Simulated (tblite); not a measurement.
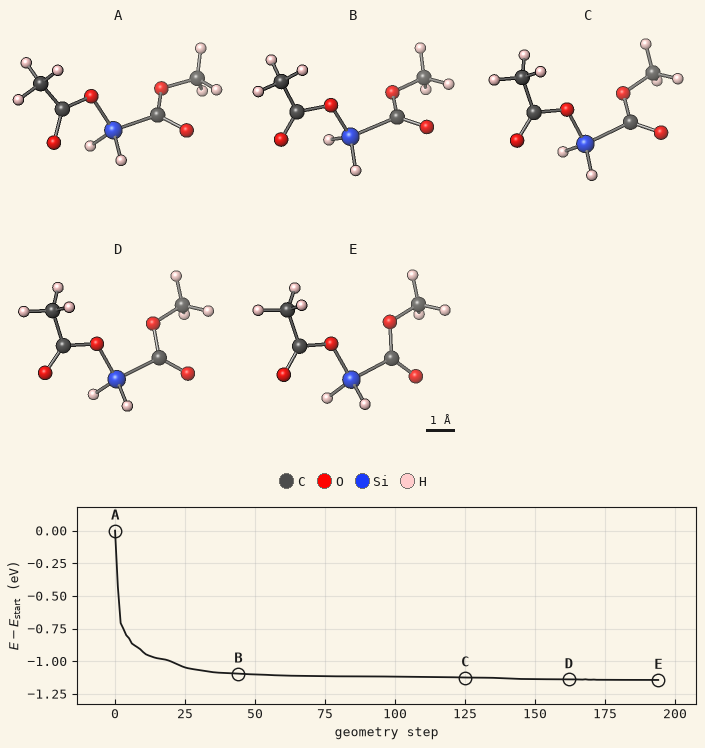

Frames of a relaxation of C4H8O4Si, marked on the history of the run. Style: ball-and-stick. Shown from a free direction.

Level of theory: tblite 0.8.0, GFN2-xTB geometry optimisation, gas phase. 

Question: Describe the path.

Answer: After 194 geometry steps the energy has fallen by 1.143 eV. The atom that moves furthest after the best rigid fit is an H atom (1.37 Å). Largest moves by element: H 1.37 Å, O 1.15 Å, C 0.77 Å, Si 0.61 Å. Near-neighbour distances that change, for instance: O–Si 1.737 → 1.651 Å, C–Si 1.830 → 1.913 Å, C–O 1.286 → 1.207 Å, C–O 1.411 → 1.336 Å. Bond angles that change, for instance: O–C–Si 123.5° → 113.9°, C–Si–O 112.3° → 103.0°, O–C–C 121.4° → 112.4°. Among other motions, groups turn about C–Si by about 55°, C–O by about 45°, C–C by about 20°. From step 0 to 44: an H atom moves most (0.58 Å), energy −1.095 eV. From step 44 to 125: an H atom moves most (0.72 Å), energy −0.030 eV. From step 125 to 162: an O atom moves most (0.61 Å), energy −0.014 eV. From step 162 to 194: an O atom moves most (0.55 Å), energy −0.005 eV.

```tsv
step	E − E(0), eV
0	0.0000
1	-0.4294
2	-0.7080
3	-0.7524
4	-0.8007
5	-0.8242
6	-0.8642
7	-0.8793
8	-0.8931
9	-0.9080
10	-0.9294
20	-1.0019
29	-1.0645
39	-1.0894
49	-1.1004
58	-1.1081
68	-1.1126
78	-1.1155
87	-1.1162
97	-1.1174
107	-1.1197
117	-1.1214
126	-1.1251
136	-1.1281
146	-1.1363
155	-1.1380
165	-1.1394
175	-1.1426
184	-1.1430
194	-1.1434
```

Timing: the GFN2-xTB geometry optimisation behind this (17 atoms in its input) took 1.1 s of wall time on one thread of Arm Neoverse V2, with a peak memory of 0.18 GiB. The host was shared with other jobs, which can slow a run.
